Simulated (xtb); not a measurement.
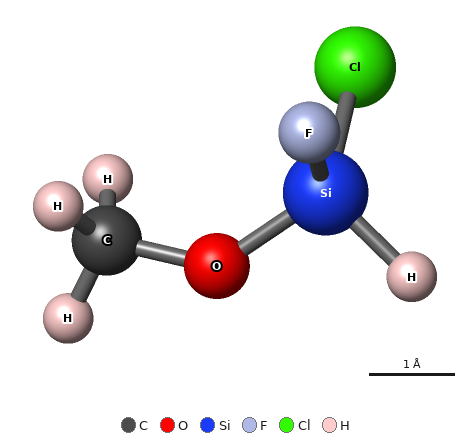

*The structure (ball-and-stick view, seen at a tilt).*

Bond lengths as drawn: Cl–Si 2.00 Å, C–H 1.09 Å, C–O 1.41 Å, F–Si 1.61 Å, H–Si 1.44 Å and O–Si 1.60 Å.

**CH4ClFOSi: frequency calculation (part 1 of 2)**

- system: CH4ClFOSi, SMILES CO[SiH](F)Cl
- method: GFN2-xTB (xtb 6.7.1)

The geometry was optimised with GFN2-xTB.

**The input (struc.tmol)**
```
$coord
     -2.671789281302     -0.310122954312      0.085188853698  c
     -0.237973210874     -1.091940446593     -0.633341710668  o
      2.548390165364      0.016440617284     -0.234269347670  si
      3.447673033551     -0.403418733085      2.641062334516  f
      2.795736417816      3.738728651266     -0.811920829445  cl
     -4.026685118136     -1.439668950785     -0.978160036629  h
     -2.952980528646     -0.618582949635      2.104965930221  h
     -2.955191508212      1.688338011524     -0.340679825748  h
      4.052857824962     -1.579792142926     -1.832845368275  h
$end
```

**File xcontrol**
```
$hess
   sccacc=3
$end
```

Run as:
```bash
xtb struc.tmol -I xcontrol --hess > out.txt 2> xtb.err
```

**The program's output**
```
* xtb version 6.7.1
   ID    Z sym.   atoms
    1    6 c      1
    2    8 o      2
    3   14 si     3
    4    9 f      4
    5   17 cl     5
    6    1 h      6-9

           -------------------------------------------------
          |                Calculation Setup                |
           -------------------------------------------------

          program call               : xtb struc.tmol -I xcontrol --hess
          coordinate file            : struc.tmol
          omp threads                :                     1

           -------------------------------------------------
          |                 G F N 2 - x T B                 |
           -------------------------------------------------

      * Hamiltonian:
        H0-scaling (s, p, d)           1.850000    2.230000    2.230000
        zeta-weighting                 0.500000
      * Dispersion:
        s8                             2.700000
        a1                             0.520000
        a2                             5.000000
        s9                             5.000000
      * Repulsion:
        kExp                           1.500000    1.000000
        rExp                           1.000000
      * Coulomb:
        alpha                          2.000000
        third order                    shell-resolved
        anisotropic                    true
        a3                             3.000000
        a5                             4.000000
        cn-shift                       1.200000
        cn-exp                         4.000000
        max-rad                        5.000000

          ...................................................
          :                      SETUP                      :
          :.................................................:
          :  # basis functions                  36          :
          :  # atomic orbitals                  34          :
          :  # shells                           16          :
          :  # electrons                        32          :
          :  max. iterations                   250          :
          :  Hamiltonian                  GFN2-xTB          :
          :  restarted?                      false          :
          :  GBSA solvation                  false          :
          :  PC potential                    false          :
          :  electronic temp.          300.0000000     K    :
          :  accuracy                    1.0000000          :
          :  -> integral cutoff          0.2500000E+02      :
          :  -> integral neglect         0.1000000E-07      :
          :  -> SCF convergence          0.1000000E-05 Eh   :
          :  -> wf. convergence          0.1000000E-03 e    :
          :  Broyden damping             0.4000000          :
          :  net charge                          0          :
          :  unpaired electrons                  0          :
          ...................................................

 iter      E             dE          RMSdq      gap      omega  full diag
   1    -19.4354029 -0.194354E+02  0.712E+00    8.59       0.0  T
   2    -19.5087930 -0.733901E-01  0.392E+00    7.08       1.0  T
   3    -19.5110407 -0.224770E-02  0.189E+00    7.53       1.0  T
   4    -19.5135771 -0.253639E-02  0.904E-01    7.02       1.0  T
   5    -19.5150820 -0.150489E-02  0.443E-01    7.39       1.0  T
   6    -19.5159787 -0.896688E-03  0.128E-01    7.28       1.0  T
   7    -19.5159952 -0.165516E-04  0.649E-02    7.26       1.0  T
   8    -19.5160038 -0.854367E-05  0.349E-02    7.25       1.0  T
   9    -19.5160060 -0.218642E-05  0.191E-02    7.25       1.7  T
  10    -19.5160056  0.313332E-06  0.209E-02    7.24       1.6  T
  11    -19.5160078 -0.210163E-05  0.411E-03    7.25       8.1  T
  12    -19.5160078 -0.609567E-07  0.131E-03    7.25      25.4  T
  13    -19.5160078 -0.324457E-08  0.882E-04    7.25      37.8  T
  14    -19.5160078 -0.224961E-08  0.423E-04    7.25      78.9  T

   *** convergence criteria satisfied after 14 iterations ***

         #    Occupation            Energy/Eh            Energy/eV
      -------------------------------------------------------------
         1        2.0000           -1.0606592             -28.8620
       ...           ...                  ...                  ...
        10        2.0000           -0.5203642             -14.1598
        11        2.0000           -0.5053561             -13.7514
        12        2.0000           -0.4697020             -12.7812
        13        2.0000           -0.4550735             -12.3832
        14        2.0000           -0.4529372             -12.3250
        15        2.0000           -0.4430088             -12.0549
        16        2.0000           -0.4410143             -12.0006 (HOMO)
        17                         -0.1746815              -4.7533 (LUMO)
        18                         -0.1638318              -4.4581
        19                         -0.1289641              -3.5093
        20                         -0.0209637              -0.5705
        21                         -0.0133758              -0.3640
       ...                                ...                  ...
        34                          0.9051123              24.6294
      -------------------------------------------------------------
                  HL-Gap            0.2663329 Eh            7.2473 eV
             Fermi-level           -0.3078479 Eh           -8.3770 eV

 SCC (total)                   0 d,  0 h,  0 min,  0.019 sec
 SCC setup                      ...        0 min,  0.000 sec (  0.756%)
 Dispersion                     ...        0 min,  0.000 sec (  0.369%)
 classical contributions        ...        0 min,  0.000 sec (  0.137%)
 integral evaluation            ...        0 min,  0.003 sec ( 13.935%)
 iterations                     ...        0 min,  0.011 sec ( 56.576%)
 molecular gradient             ...        0 min,  0.005 sec ( 27.152%)
 printout                       ...        0 min,  0.000 sec (  0.921%)

         :::::::::::::::::::::::::::::::::::::::::::::::::::::
         ::                     SUMMARY                     ::
         :::::::::::::::::::::::::::::::::::::::::::::::::::::
         :: total energy             -19.410514112581 Eh    ::
         :: gradient norm              0.000047656764 Eh/a0 ::
         :: HOMO-LUMO gap              7.247286141044 eV    ::
         ::.................................................::
         :: SCC energy               -19.516003032637 Eh    ::
         :: -> isotropic ES            0.049560737968 Eh    ::
         :: -> anisotropic ES          0.000580271823 Eh    ::
         :: -> anisotropic XC         -0.000227278096 Eh    ::
         :: -> dispersion             -0.005461764898 Eh    ::
         :: repulsion energy           0.105488920055 Eh    ::
         :: add. restraining           0.000000000000 Eh    ::
         :: total charge              -0.000000000000 e     ::
         :::::::::::::::::::::::::::::::::::::::::::::::::::::

           -------------------------------------------------
          |                Numerical Hessian                |
           -------------------------------------------------
step length          :   0.00500
SCC accuracy         :   3.00000
Hessian scale factor :   1.00000
frozen atoms in %    :   0.00000    0
RMS gradient         :   0.00005
estimated CPU  time      0.01 min

writing file <hessian>.

 projected vibrational frequencies (cm⁻¹)
eigval :       -0.00    -0.00    -0.00     0.00     0.00     0.00
eigval :       49.35    91.61   125.54   197.94   237.43   343.78
eigval :      515.44   623.80   670.91   762.15   840.05  1124.05
eigval :     1133.71  1181.30  1410.37  1471.50  1474.10  2498.55
eigval :     2969.79  2978.00  3001.00
           -------------------------------------------------
          |                Property Printout                |
           -------------------------------------------------

    * Orbital Energies and Occupations

         #    Occupation            Energy/Eh            Energy/eV
      -------------------------------------------------------------
         1        2.0000           -1.0606596             -28.8620
       ...           ...                  ...                  ...
         4        2.0000           -0.6800045             -18.5039
         5        2.0000           -0.6130063             -16.6807
         6        2.0000           -0.5574158             -15.1681
         7        2.0000           -0.5554291             -15.1140
         8        2.0000           -0.5527950             -15.0423
         9        2.0000           -0.5225064             -14.2181
        10        2.0000           -0.5203645             -14.1598
        11        2.0000           -0.5053567             -13.7515
        12        2.0000           -0.4697028             -12.7813
        13        2.0000           -0.4550745             -12.3832
        14        2.0000           -0.4529382             -12.3251
        15        2.0000           -0.4430095             -12.0549
        16        2.0000           -0.4410151             -12.0006 (HOMO)
        17                         -0.1746814              -4.7533 (LUMO)
        18                         -0.1638323              -4.4581
        19                         -0.1289648              -3.5093
        20                         -0.0209649              -0.5705
        21                         -0.0133772              -0.3640
        22                          0.0114797               0.3124
        23                          0.0143471               0.3904
        24                          0.0193355               0.5261
        25                          0.0440996               1.2000
        26                          0.0514206               1.3992
        27                          0.0969508               2.6382
       ...                                ...                  ...
        34                          0.9051119              24.6293
      -------------------------------------------------------------
                  HL-Gap            0.2663337 Eh            7.2473 eV
             Fermi-level           -0.3078482 Eh           -8.3770 eV
```

The xtb run behind this (9 atoms in its input) needed 0.72 s of wall time on one thread of Intel Xeon at 2.5 GHz (Skylake/Cascade Lake). The host was shared, so the time is rough.
